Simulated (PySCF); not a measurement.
C₆H₆FeO₄Te (SMILES C[Te](C)->[Fe](<-[C-]#[O+])(<-[C-]#[O+])(<-[C-]#[O+])<-[C-]#[O+])

The calculation's input:

```
{"job": {"kind": "uv", "xc": "PBE0", "basis": "def2-SVPD", "ip": false, "nstates": 15}, "charge": 0, "multiplicity": 1}
Fe     0.402886     0.603210    -1.234126
Te     0.297014     0.563271     1.298880
C      0.892807    -1.447515     1.742981
C     -1.780660     0.205940     1.688988
H      0.296019    -2.134384     1.129788
H      0.753344    -1.645824     2.813385
H      1.954304    -1.532570     1.475404
H     -2.113596    -0.645750     1.082591
H     -1.922178     0.010365     2.759832
H     -2.325497     1.111941     1.393213
C      0.460856     0.628295    -2.989596
O      0.493531     0.640406    -4.133859
C      2.167423     0.465844    -1.111306
O      3.311005     0.364112    -1.042769
C     -0.319388     2.225890    -1.190499
O     -0.789433     3.275407    -1.174948
C     -0.594944    -0.858446    -1.236609
O     -1.239811    -1.813249    -1.193619
```

Command:

```sh
OMP_NUM_THREADS=1 python probes_run.py task.json out
```

Geometry: PBE0-D3(BJ)/def2-SVP; core potentials replace the inner electrons of Te.

All numbers below come from PBE0/def2-SVPD, SCF density, gas phase, scalar-relativistic core potentials on the heavy atoms (PySCF).

**What will maps of the electron density and electron localisation function show?**

C–O (1.14 Å): the density is about 3.9 e/Å³ at the midpoint; the ELF peaks at about 0.85 between the atoms (a short, multiple covalent bond).
C–Fe (1.76 Å): ρ at the midpoint is about 1.1 e/Å³; the ELF peaks at about 0.85 in the valence shell of C, 0.5 Å from its nucleus, and is about 0.25 at the midpoint.
Fe–Te (2.54 Å): ρ is about 0.49 e/Å³ halfway, with its minimum of 0.42 e/Å³ about 1.1 Å from Fe; the ELF peaks at about 0.70 between the atoms.

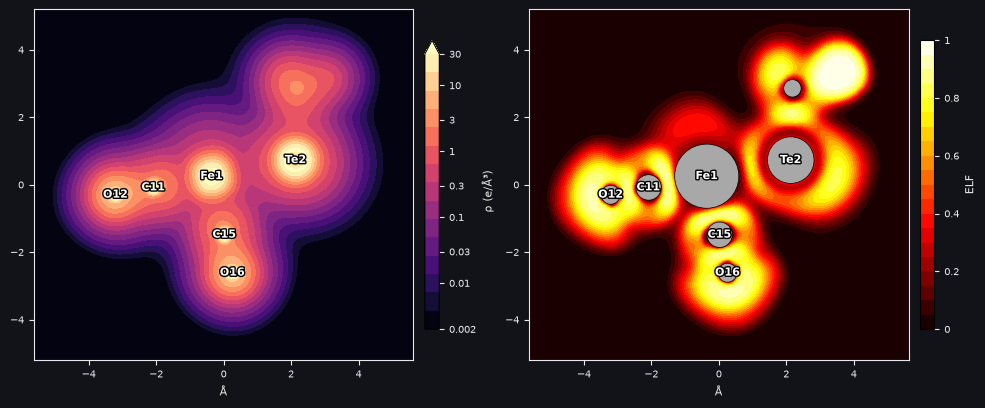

Computed electron density and electron localisation function on the plane of atoms C11, Fe1 and C15, in this order. Grey discs cover the atomic cores in the ELF map. 

Run time: the TDDFT PBE0/def2-SVPD run behind this (18 atoms in its input) took 4.1 min of wall time on one thread of Arm Neoverse V2, with a peak memory of 1.6 GiB. The host was shared with other jobs, which can slow a run.
